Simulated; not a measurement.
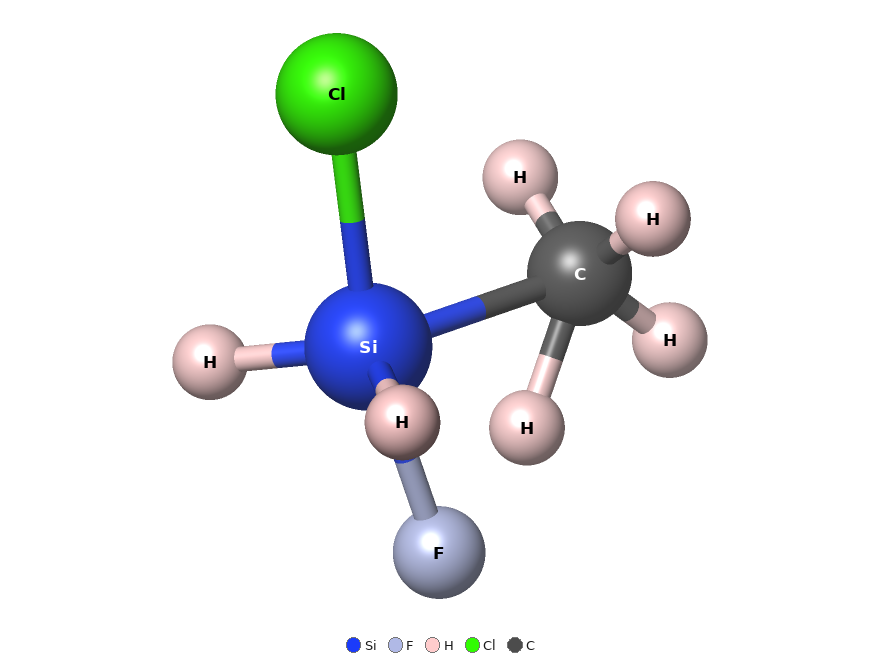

Computed geometry: PBE0-D4/def2-TZVP saddle-point search. Level of theory: RKS PBE0-D4/def2-TZVPP.

### Give the HOMO–LUMO gap at this level.

8.07 eV.

### What is the HOMO energy (Kohn–Sham orbital)?

−8.44 eV.

Run time: the PBE0-D4/def2-TZVPP run behind this (10 atoms in its input) took 2.4 s (wall time) on 3 threads of Intel Xeon at 2.3 GHz. The host was shared with other jobs. The program was a development build.
